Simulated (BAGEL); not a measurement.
**HF/6-31G(d) (density fitting with qzvpp-jkfit, spherical functions) run of [GeH5]− (SMILES [H][Ge-]([H])([H])([H])[H])**

Aim: the vertical ionisation energy of [GeH5]− at HF/6-31G* (density fitting with qzvpp-jkfit, spherical functions), from 2 runs. 

The results are computed with BAGEL 1.2.2.

5 further runs of the same task are left out: 5 that didn't finish.

## Step 1: The molecule

[GeH5]− has 6 atoms, charge -1, and is taken as a singlet. As SMILES, `[H][Ge-]([H])([H])([H])[H]`. Geometry: a GFN2-xTB relaxation, a rough one for these elements and not checked as a minimum.

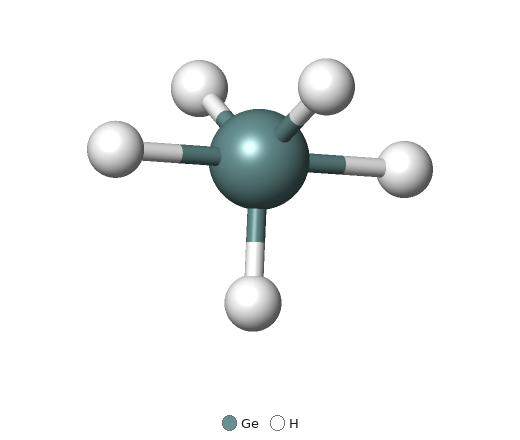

The structure, seen from a chosen angle (germanium teal, hydrogen white).

## Step 2: A single-point energy at HF/6-31G(d) (density fitting with qzvpp-jkfit, spherical functions)

calc.json

```json
{ "bagel" : [

{
  "title" : "molecule",
  "basis" : "6-31gs.json",
  "df_basis" : "qzvpp-jkfit",
  "angstrom" : true,
  "geometry" : [
    { "atom" : "Ge", "xyz" : [    0.000170,   -0.001050,    0.006590 ] },
    { "atom" : "H", "xyz" : [   -0.023480,   -0.005740,    1.768690 ] },
    { "atom" : "H", "xyz" : [    0.022000,    0.009450,   -1.774870 ] },
    { "atom" : "H", "xyz" : [    1.514900,    0.010990,    0.015670 ] },
    { "atom" : "H", "xyz" : [   -0.767040,    1.304120,    0.000050 ] },
    { "atom" : "H", "xyz" : [   -0.746540,   -1.317780,   -0.016130 ] }
  ]
},
{ "title" : "hf", "charge" : -1 },
{ "title" : "print", "file" : "orbitals.molden", "orbitals" : true }

]}
```

The basis set 6-31G* is read from a file made from the Basis Set Exchange's data (not shown).

Run with:

```console
BAGEL_NUM_THREADS=1 BAGEL calc.json > calc.out
```

What it wrote:

```text
* using 1 threads per process

  ===============================================================
  ===============================================================

  *** Geometry ***

  { "atom" : "Ge", "xyz" : [      0.000321,     -0.001984,      0.012453 ] },
  { "atom" : "H", "xyz" : [     -0.044371,     -0.010847,      3.342340 ] },
  { "atom" : "H", "xyz" : [      0.041574,      0.017858,     -3.354018 ] },
  { "atom" : "H", "xyz" : [      2.862746,      0.020768,      0.029612 ] },
  { "atom" : "H", "xyz" : [     -1.449496,      2.464430,      0.000094 ] },
  { "atom" : "H", "xyz" : [     -1.410756,     -2.490243,     -0.030481 ] },

  Number of auxiliary basis functions:      356

  Since a DF basis is specified, we compute 2- and 3-index integrals:
    o Being stored without compression. Storage requirement is 0.005 GB

  Number of basis functions:       42
  Number of electrons      :       37

    * METHOD: MOLECULE                             0.10

  *** RHF ***

  === Nuclear Repulsion ===
    54.7797144814

      * DIIS with orbital gradients will be used.

  === RHF iteration (6-31gs.json) ===
      0      -2077.84112004          0.00841805           0.02
      1      -2077.85956974          0.00182891           0.01
      2      -2077.86059143          0.00061360           0.01
      3      -2077.86064823          0.00021442           0.01
      4      -2077.86065394          0.00001765           0.01
      5      -2077.86065411          0.00000394           0.01
      6      -2077.86065413          0.00000089           0.01
      7      -2077.86065413          0.00000025           0.01
      8      -2077.86065413          0.00000007           0.02
      9      -2077.86065413          0.00000001           0.02
     10      -2077.86065413          0.00000000           0.01
    * SCF iteration converged.

    * Permanent dipole moment:
           (   -0.000132,     0.005244,    -0.058822) a.u.

    * METHOD: HF                                   0.30

    * METHOD: PRINT                                0.01

  ===============================================================
```

Wall time 0.67 s (1 thread of AMD EPYC 7B13 (Zen 3), shared host); peak memory 0.081 GiB.

## Step 3: Doublet neutral GeH5 at the same level

hf.json

```json
{ "bagel" : [

{
  "title" : "molecule",
  "basis" : "6-31gs.json",
  "df_basis" : "qzvpp-jkfit",
  "angstrom" : true,
  "geometry" : [
    { "atom" : "Ge", "xyz" : [    0.000170,   -0.001050,    0.006590 ] },
    { "atom" : "H", "xyz" : [   -0.023480,   -0.005740,    1.768690 ] },
    { "atom" : "H", "xyz" : [    0.022000,    0.009450,   -1.774870 ] },
    { "atom" : "H", "xyz" : [    1.514900,    0.010990,    0.015670 ] },
    { "atom" : "H", "xyz" : [   -0.767040,    1.304120,    0.000050 ] },
    { "atom" : "H", "xyz" : [   -0.746540,   -1.317780,   -0.016130 ] }
  ]
},
{ "title" : "uhf", "nopen" : 1 },
{ "title" : "print", "file" : "orbitals.molden", "orbitals" : true }

]}
```

The basis set 6-31G* is read from a file made from the Basis Set Exchange's data (not shown).

Run with:

```console
BAGEL_NUM_THREADS=1 BAGEL hf.json > hf.out
```

What it wrote:

```text
* using 1 threads per process

  ===============================================================
  ===============================================================

  *** Geometry ***

  { "atom" : "Ge", "xyz" : [      0.000321,     -0.001984,      0.012453 ] },
  { "atom" : "H", "xyz" : [     -0.044371,     -0.010847,      3.342340 ] },
  { "atom" : "H", "xyz" : [      0.041574,      0.017858,     -3.354018 ] },
  { "atom" : "H", "xyz" : [      2.862746,      0.020768,      0.029612 ] },
  { "atom" : "H", "xyz" : [     -1.449496,      2.464430,      0.000094 ] },
  { "atom" : "H", "xyz" : [     -1.410756,     -2.490243,     -0.030481 ] },

  Number of auxiliary basis functions:      356

  Since a DF basis is specified, we compute 2- and 3-index integrals:
    o Being stored without compression. Storage requirement is 0.005 GB

  Number of basis functions:       42
  Number of electrons      :       37

    * METHOD: MOLECULE                             0.10

  *** Open-shell HF ***

  === Nuclear Repulsion ===
    54.7797144814

      * DIIS with orbital gradients will be used.

  === UHF iteration (6-31gs.json) ===
      0      -2077.79208942          0.01602153           0.03
      1      -2077.81871698          0.00526577           0.03
      2      -2077.82364020          0.00237682           0.03
      3      -2077.82497185          0.00117048           0.03
      4      -2077.82567437          0.00032827           0.02
      5      -2077.82584609          0.00007983           0.03
      6      -2077.82585471          0.00005340           0.03
      7      -2077.82585749          0.00002857           0.03
      8      -2077.82585789          0.00001053           0.03
      9      -2077.82585804          0.00000468           0.03
     10      -2077.82585825          0.00000181           0.03
     11      -2077.82585830          0.00000062           0.03
     12      -2077.82585831          0.00000028           0.02
     13      -2077.82585831          0.00000015           0.02
     14      -2077.82585831          0.00000009           0.02
     15      -2077.82585831          0.00000006           0.02
     16      -2077.82585831          0.00000004           0.02
     17      -2077.82585831          0.00000003           0.03
     18      -2077.82585831          0.00000001           0.02
     19      -2077.82585831          0.00000001           0.03
    * SCF iteration converged.

    * S^2 (UHF) is 0.8297

    * Permanent dipole moment:
           (   -0.000616,     0.000238,     0.060758) a.u.

    * METHOD: UHF                                  0.63

    * METHOD: PRINT                                0.01

  ===============================================================
```

Wall time 0.97 s (1 thread of AMD EPYC 7B13 (Zen 3), shared host); peak memory 0.081 GiB.

## Step 4: Outcome

At HF/6-31G* (density fitting with qzvpp-jkfit, spherical functions):

```
                                                              quantity           value
                                         singlet [GeH5]−: total energy  -2077.86065 Eh
                                          singlet [GeH5]−: HOMO energy        -1.77 eV
                                          singlet [GeH5]−: LUMO energy         9.76 eV
singlet [GeH5]−: HOMO–LUMO gap (to an unbound level, set by the basis)        11.53 eV
                                    doublet neutral GeH5: total energy  -2077.82586 Eh
                                   doublet neutral GeH5: dipole moment          0.15 D
                                            doublet neutral GeH5: ⟨S²⟩           0.830
                   vertical detachment energy (to the doublet neutral)        0.947 eV
```

**Reading.** The vertical ionisation energy comes to 0.95 eV (21.8 kcal/mol). The negative HOMO energy of the first species, 1.77 eV, lies 0.83 eV above that difference.
